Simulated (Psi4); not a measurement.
# CH6GeSi (SMILES [CH2]1[SiH2][GeH2]1): a chain of runs

We compute a series of 15 runs (MP2/def2-SVP, UMP2/def2-SVP, UHF/def2-SVP) of CH6GeSi and its partners. 

Program for the calculation: Psi4 1.11.

## Step 1: Starting point

CH6GeSi: 9 atoms, total charge 0, spin state singlet. As SMILES, `[CH2]1[SiH2][GeH2]1`. The coordinates come from a PBE0-D4/def2-TZVP (4 decimals) relaxation.

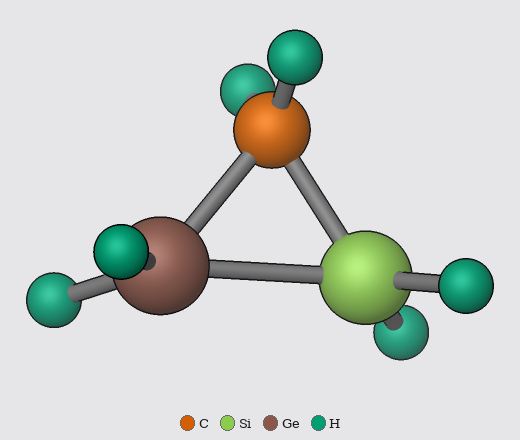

Viewed from a chosen angle; carbon orange, silicon green, germanium brown, hydrogen teal.

## Step 2: The energy at MP2/def2-SVP (density fitting, density fitting for correlation) (run 1)

ch6gesi.sdf reads:

```

     RDKit          3D

  9  9  0  0  0  0  0  0  0  0999 V2000
   -0.7267    0.0821   -0.6937 C   0  0  0  0  0  0  0  0  0  0  0  0
    0.8875    0.8795   -0.1514 Si  0  0  0  0  0  4  0  0  0  0  0  0
   -0.0407   -0.9481    0.8857 Ge  0  0  0  0  0  4  0  0  0  0  0  0
   -1.6475    0.6366   -0.5329 H   0  0  0  0  0  0  0  0  0  0  0  0
   -0.7376   -0.4533   -1.6395 H   0  0  0  0  0  0  0  0  0  0  0  0
    0.8021    2.2273    0.4589 H   0  0  0  0  0  0  0  0  0  0  0  0
    2.0504    0.7314   -1.0580 H   0  0  0  0  0  0  0  0  0  0  0  0
    0.3994   -2.3775    0.5686 H   0  0  0  0  0  0  0  0  0  0  0  0
   -0.8984   -0.8243    2.1453 H   0  0  0  0  0  0  0  0  0  0  0  0
  2  1  1  0
  3  2  1  0
  3  1  1  0
  4  1  1  0
  5  1  1  0
  6  2  1  0
  7  2  1  0
  8  3  1  0
  9  3  1  0
M  END
$$$$
```

run.py reads:

```python
import psi4
from rdkit import Chem

psi4.set_memory(1600000000)
psi4.set_num_threads(1)
psi4.core.set_output_file('ch6gesi.out', False)

rd = Chem.SDMolSupplier('ch6gesi.sdf', removeHs=False, sanitize=False)[0]
xyz = rd.GetConformer().GetPositions()
atoms = '\n'.join(f'{a.GetSymbol()} {x:.4f} {y:.4f} {z:.4f}' for a, (x, y, z) in zip(rd.GetAtoms(), xyz))
mol = psi4.geometry('0 1\n' + atoms + '\nsymmetry c1')

psi4.set_options({
    'basis': 'def2-SVP',
    'num_frozen_docc': 15,
})

result = psi4.energy('mp2', molecule=mol)
print(f'total energy {result:.8f} hartree = {result * 27.211386:.5f} eV')
```

Launch:

```
python run.py
```

ch6gesi.out, cut to the lines that bear on the results:

```text
[...]
  Running in c1 symmetry.
[...]
  Nuclear repulsion =  255.336102647760811
[...]
  Multiplicity = 1
[...]
  Nalpha       = 29
  Nbeta        = 29
[...]
    Number of basis functions: 94
[...]
   @DF-RHF iter   1: -2404.03108445435555   -2.93912e+00   2.25841e-02 DIIS/ADIIS
[...]
   @DF-RHF iter  12: -2405.22104367880729   -1.27329e-11   4.59266e-09 DIIS
[...]
    Orbital Energies [Eh]
    ---------------------
    Doubly Occupied:
       1A   -405.190880     2A    -68.759467     3A    -52.119205
       4A    -46.220766     5A    -46.219982     6A    -46.219813
       7A    -11.217050     8A     -7.175583     9A     -6.131836
      10A     -5.154504    11A     -5.153023    12A     -5.152781
      13A     -4.242555    14A     -4.241533    15A     -4.241464
      16A     -1.627542    17A     -1.627283    18A     -1.625726
      19A     -1.624693    20A     -1.623036    21A     -0.935595
      22A     -0.712479    23A     -0.661716    24A     -0.578878
      25A     -0.524319    26A     -0.485656    27A     -0.470797
      28A     -0.383867    29A     -0.322769
[...]
  @DF-RHF Final Energy: -2405.22104367880729
   => Energetics <=
    Nuclear Repulsion Energy =            255.3361026477608107
    One-Electron Energy =               -3859.8246963007504746
    Two-Electron Energy =                1199.2675499741826570
    Total Energy =                      -2405.2210436788068364
[...]
 Multipole Moments:
 ------------------------------------------------------------------------------------
     Multipole            Electronic (a.u.)      Nuclear  (a.u.)        Total (a.u.)
 ------------------------------------------------------------------------------------
 L = 1.  Multiply by 2.5417464519 to convert [e a0] to [Debye]
 Dipole X            :         -0.7982579            0.7773886           -0.0208694
 Dipole Y            :         -7.4152242            7.4661423            0.0509181
 Dipole Z            :          6.6502461           -6.7174474           -0.0672012
 Magnitude           :                                                    0.0868573
[...]
```

On the terminal:

```text
total energy -2405.69523192 hartree = -65462.30155 eV
```

Run time: 3.3 s. Hardware: 1 thread of AMD EPYC 7R43 (Zen 3), shared host; peak memory 0.27 GiB.

## Step 3: The distorted shape: a single-point energy at MP2/def2-SVP (density fitting, density fitting for correlation) (run 2)

run.py reads:

```python
import psi4

psi4.set_memory('1600 MB')
psi4.set_num_threads(1)
psi4.core.set_output_file('run.log', False)

geom = psi4.geometry("""
0 1
C     -1.39747137     0.53719245    -1.13790803
Si     1.65292454     2.04406006    -0.11310956
Ge    -0.10111924    -1.40960341     1.84672541
H     -3.13753118     1.58504558    -0.83404007
H     -1.41806938    -0.47456692    -2.92521100
H      1.51574932     4.20898700     0.86719532
H      3.85048705     1.76419162    -1.82633526
H      0.73054922    -4.11077793     1.24749325
H     -1.72193734    -1.17565531     4.22702443
units bohr
symmetry c1
""")

psi4.set_options({
    'basis': 'def2-SVP',
    'num_frozen_docc': 15,
})

e_tot, wfn = psi4.energy("mp2", return_wfn=True)
print(f'mp2 energy: {e_tot:.10f} Eh')
```

Launch:

```
python run.py
```

run.log, cut to the lines that bear on the results:

```text
[...]
  Running in c1 symmetry.
[...]
  Nuclear repulsion =  256.618081115911934
[...]
  Multiplicity = 1
[...]
  Nalpha       = 29
  Nbeta        = 29
[...]
    Number of basis functions: 94
[...]
   @DF-RHF iter   1: -2404.01290150540581   -2.83959e+00   2.25698e-02 DIIS/ADIIS
[...]
   @DF-RHF iter  12: -2405.19741125448490   -1.31877e-11   3.95602e-09 DIIS
[...]
    Orbital Energies [Eh]
    ---------------------
    Doubly Occupied:
       1A   -405.188528     2A    -68.740723     3A    -52.116862
       4A    -46.218417     5A    -46.217643     6A    -46.217479
       7A    -11.214590     8A     -7.173211     9A     -6.121342
      10A     -5.152156    11A     -5.150690    12A     -5.150368
      13A     -4.232682    14A     -4.230387    15A     -4.229695
      16A     -1.625193    17A     -1.624967    18A     -1.623323
      19A     -1.622286    20A     -1.620652    21A     -0.934460
      22A     -0.721331    23A     -0.675457    24A     -0.579134
      25A     -0.530396    26A     -0.497764    27A     -0.469616
      28A     -0.382146    29A     -0.320942
[...]
  @DF-RHF Final Energy: -2405.19741125448490
   => Energetics <=
    Nuclear Repulsion Energy =            256.6180811159119344
    One-Electron Energy =               -3862.4661035251901922
    Two-Electron Energy =                1200.6506111547930686
    Total Energy =                      -2405.1974112544849049
[...]
 Multipole Moments:
 ------------------------------------------------------------------------------------
     Multipole            Electronic (a.u.)      Nuclear  (a.u.)        Total (a.u.)
 ------------------------------------------------------------------------------------
 L = 1.  Multiply by 2.5417464519 to convert [e a0] to [Debye]
 Dipole X            :         -0.7985778            0.7897987           -0.0087791
 Dipole Y            :         -7.0972109            7.2702821            0.1730712
 Dipole Z            :          6.7709014           -6.8061352           -0.0352338
 Magnitude           :                                                    0.1768393
[...]
```

Standard output:

```text
mp2 energy: -2405.6717578746 Eh
```

Run time: 3.3 s. Hardware: 1 thread of AMD EPYC 7R43 (Zen 3), shared host; peak memory 0.24 GiB.

Runs 3 to 5 aren't shown in full; the table further down has their settings and results.

## Step 4: The distorted shape: the energy at MP2/def2-SVP (density fitting, density fitting for correlation) (run 6)

ch6gesi.py reads:

```python
import psi4

psi4.set_memory('1600 MB')
psi4.set_num_threads(1)
psi4.set_output_file('psi4.out', False)

m = psi4.geometry("""
0 1
C
Si 1 1.880313
Ge 1 2.006592 2 72.37578
H 1 1.08683 2 117.92357 3 110.38643
H 1 1.086881 4 111.81292 2 -141.55717
H 2 2.223 1 117.06343 4 -0.33083
H 2 1.481956 1 117.05415 4 -138.94017
H 3 1.528864 1 114.52977 4 134.18794
H 3 1.528911 8 114.0834 1 134.73003
units angstrom
symmetry c1
""")

options = {'basis': 'def2-SVP', 'reference': 'rhf', 'num_frozen_docc': 15}
psi4.set_options(options)

energy_value, wavefunction = psi4.energy('mp2', molecule=m, return_wfn=True)
print(f'mp2 energy: {energy_value:.10f} Eh')
```

Launch:

```
python ch6gesi.py
```

psi4.out, cut to the lines that bear on the results:

```text
[...]
  Running in c1 symmetry.
[...]
  Nuclear repulsion =  252.549311609716227
[...]
  Multiplicity = 1
[...]
  Nalpha       = 29
  Nbeta        = 29
[...]
    Number of basis functions: 94
[...]
   @DF-RHF iter   1: -2403.93173706116522   -3.03959e+00   2.26170e-02 DIIS/ADIIS
[...]
   @DF-RHF iter  12: -2405.13852699568770   -2.54659e-11   8.27969e-09 DIIS
[...]
    Orbital Energies [Eh]
    ---------------------
    Doubly Occupied:
       1A   -405.203609     2A    -68.801605     3A    -52.131868
       4A    -46.233469     5A    -46.232618     6A    -46.232430
       7A    -11.229645     8A     -7.188328     9A     -6.167007
      10A     -5.167114    11A     -5.165756    12A     -5.165566
      13A     -4.277521    14A     -4.276460    15A     -4.276306
      16A     -1.640211    17A     -1.639723    18A     -1.638603
      19A     -1.637571    20A     -1.635856    21A     -0.946484
      22A     -0.717747    23A     -0.651601    24A     -0.585718
      25A     -0.529873    26A     -0.481443    27A     -0.411396
      28A     -0.382633    29A     -0.328085
[...]
  @DF-RHF Final Energy: -2405.13852699568770
   => Energetics <=
    Nuclear Repulsion Energy =            252.5493116097162272
    One-Electron Energy =               -3853.4231851172266943
    Two-Electron Energy =                1195.7353465118228542
    Total Energy =                      -2405.1385269956872435
[...]
 Multipole Moments:
 ------------------------------------------------------------------------------------
     Multipole            Electronic (a.u.)      Nuclear  (a.u.)        Total (a.u.)
 ------------------------------------------------------------------------------------
 L = 1.  Multiply by 2.5417464519 to convert [e a0] to [Debye]
 Dipole X            :         -1.0440563            0.5975036           -0.4465527
 Dipole Y            :         10.3282098          -10.1193771            0.2088327
 Dipole Z            :         -2.6167863            2.2228371           -0.3939492
 Magnitude           :                                                    0.6310439
[...]
```

The script printed:

```text
mp2 energy: -2405.6170228408 Eh
```

Run time: 3.3 s. Hardware: 1 thread of AMD EPYC 7R43 (Zen 3), shared host; peak memory 0.24 GiB.

Runs 7 to 14 aren't shown in full; the table further down has their settings and results.

(Continued in part 2 of 2.)
